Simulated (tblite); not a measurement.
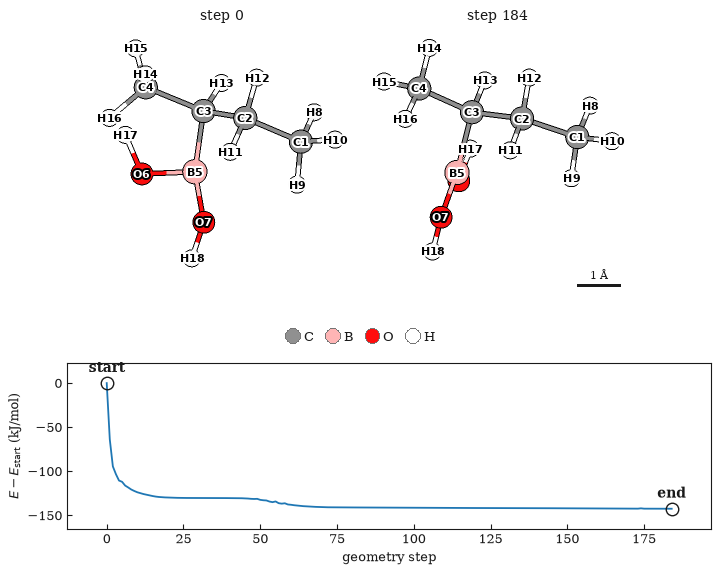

First and last geometry of a relaxation of C4H11BO2, with the history of the run. Style: ball-and-stick. Shown from a free direction.

These are results of GFN2-xTB geometry optimisation, gas phase (tblite 0.8.0), not measurements. 

> Read the history and describe the run.

It converged. The largest move after the best rigid fit is that of H17, 1.84 Å. Largest moves by element: H 1.84 Å, O 1.05 Å, C 0.37 Å, B 0.34 Å. Some distances before and after: B5–O6 1.485 → 1.364 Å, B5–O7 1.463 → 1.347 Å, C2–C3 1.473 → 1.536 Å, C2–H11 1.136 → 1.091 Å. Among the angles between lasting bonds that change: C3–B5–O6 112.9° → 123.4°, B5–C3–H13 104.1° → 110.2°, B5–O6–H17 110.5° → 116.4°. Among other motions, groups turn about C3–C4 by about 55°. After 184 geometry steps the energy has fallen by 142.4 kJ/mol.

The GFN2-xTB geometry optimisation behind this (18 atoms in its input) took 1 s (wall time) on one thread of Arm Neoverse V1, with a peak memory of 0.18 GiB. The host was shared with other jobs, which can slow a run.
